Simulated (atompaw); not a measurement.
Run report: Ru, pseudopotential generation

Ruthenium (Ru, Z = 44), core [Kr], reference valence 4d7 5s0 5p0 (an ion of charge +1), valence charge 8. Level asked for: PAW (atompaw) potential, LDA (PW92), scalar-relativistic, made with atompaw 4.2.0.5.

**The input**
```
Ru 44
LDA-PW scalarrelativistic loggrid 1500 logderivrange -3 5 201
5 5 4 0 0 0
5 0 0
5 1 0
4 2 7
0 0 0
c
c
c
c
v
c
c
c
v
c
v
2
3.00 2.85 2.85 2.00
y
3.35
n
y
3.35
n
y
-0.15
n
custom rrkj vanderbiltortho gaussian
3 0.5 troulliermartins
3.00
2.15
3.00
3.00
2.35
3.00
```

The lines that ask for output files, and the closing END, are left off the end of the input.

Run as:
```bash
atompaw < Ru.input > Ru.log
```

**Output**
```
 Completed calculations for Ru (AE)

 Exchange-correlation type: LDA, Perdew-Wang correlation

 Radial integration grid is logarithmic
 r0 =   1.9588811E-04 h =   8.6190767E-03   n =      1500 rmax =   8.0000000E+01

 Scalar relativistic calculation

 AEatom converged in  36 iterations
   nz     =  44.00
   delta  =       5.481580760185E-17

 All Electron Orbital energies:
  n  l      occupancy      energy
  1  0      2.0000000E+00 -1.6107963E+03
  2  0      2.0000000E+00 -2.3211904E+02
  3  0      2.0000000E+00 -4.1283814E+01
  4  0      2.0000000E+00 -6.1671428E+00
  5  0      0.0000000E+00 -7.9535489E-01
  2  1      6.0000000E+00 -2.0809375E+02
  3  1      6.0000000E+00 -3.3388694E+01
  4  1      6.0000000E+00 -3.9708692E+00
  5  1      0.0000000E+00 -4.6061776E-01
  3  2      1.0000000E+01 -2.0642294E+01
  4  2      7.0000000E+00 -9.4088031E-01

 Total energy
   Total                    :    -9051.99793775826402

 ---
 Completed calculations for Ru (SC)

 Exchange-correlation type: LDA, Perdew-Wang correlation

 Radial integration grid is logarithmic
 r0 =   1.9588811E-04 h =   8.6190767E-03   n =      1500 rmax =   8.0000000E+01

 Scalar relativistic calculation

 SCatom converged in   1 iterations
   nz     =  44.00
   delta  =       8.836922173346E-18

 Valence Electron Orbital energies:
  n  l      occupancy      energy
   5  0      0.0000000E+00 -7.9535489E-01
   5  1      0.0000000E+00 -4.6061776E-01
   4  2      7.0000000E+00 -9.4088031E-01

 Total energy
   Total                    :    -9051.99793775829676
   Valence                  :     -279.52646756219895

 PAW parameters:
       lmax =            2
         rc =    3.0244073570645660
        irc =         1120
   rc_shape =    2.8719672825115250
    rc_vloc =    2.8719672825115250
    rc_core =    2.0169494596853772
   Vloc: Norm-conserving Troullier-Martins with l= 3;e=   5.0000E-01
   Projector type: RRKJ pseudization + Vanderbilt ortho.
   Gaussian compensation charge shape with gausstol =   1.0000E-04

 Number of basis functions     6
 No.   n  nodes  l      Energy         Cp coeff         Occ
  1    5    4    0   -0.7953549E+00  0.3060522E+01  0.0000000E+00
  2  999    5    0    0.3350000E+01  0.2006183E+01  0.0000000E+00
  3    5    3    1   -0.4606178E+00  0.1143258E+02  0.0000000E+00
  4  999    4    1    0.3350000E+01  0.9404920E+00  0.0000000E+00
  5    4    1    2   -0.9408803E+00 -0.4829116E+01  0.7000000E+01
  6  999    2    2   -0.1500000E+00 -0.3061819E+00  0.0000000E+00

 Eigenvalues of overlap operator (in the basis of projectors):
    1       -3.19674883E-01
    2        5.79815928E-01
    3        8.96254727E-01
    4        1.57231995E+01
    5        1.98848836E+01
    6        2.00562359E+01

The overlap operator has at least one negative eigenvalue!
It might be not positive definite...
Program is stopping.
This probably means that your projectors are too similar
or that your PAW basis is incomplete.
Advice: try to change your input parameters (f.i. : reference energies).
```

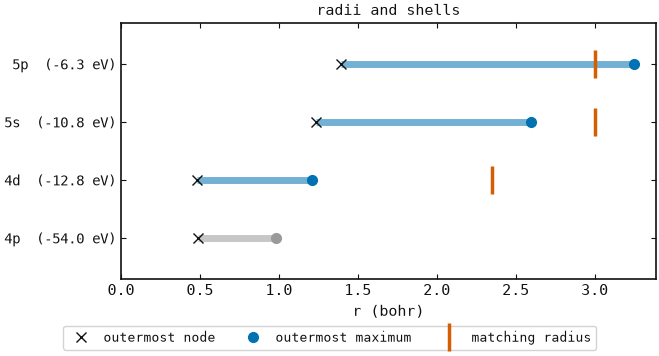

Figure 1. Outer shells of the all-electron reference atom: each bar runs from the outermost node (or the nucleus) to the outermost maximum of u(r); the tick is the radius chosen for the pseudo-wave. Shells without a tick have no pseudo-wave of their own. Levels, nodes and maxima are from ld1.x, scalar-relativistic.

- Radii against the shells: 4d: 2.35 bohr, outside the maximum; 5s: 3.00 bohr, outside the maximum; 5p: 3.00 bohr, between node and maximum.

**Outcome**

```tsv
quantity	value
outcome	ended with an error
hardware	1 CPU thread, shared host
wall time	8.6 s
```

**What went wrong**

The generator stopped with the message “atompaw: The overlap operator has at least one negative eigenvalue!”. In words: the overlap operator built from these waves and projectors is not positive definite.
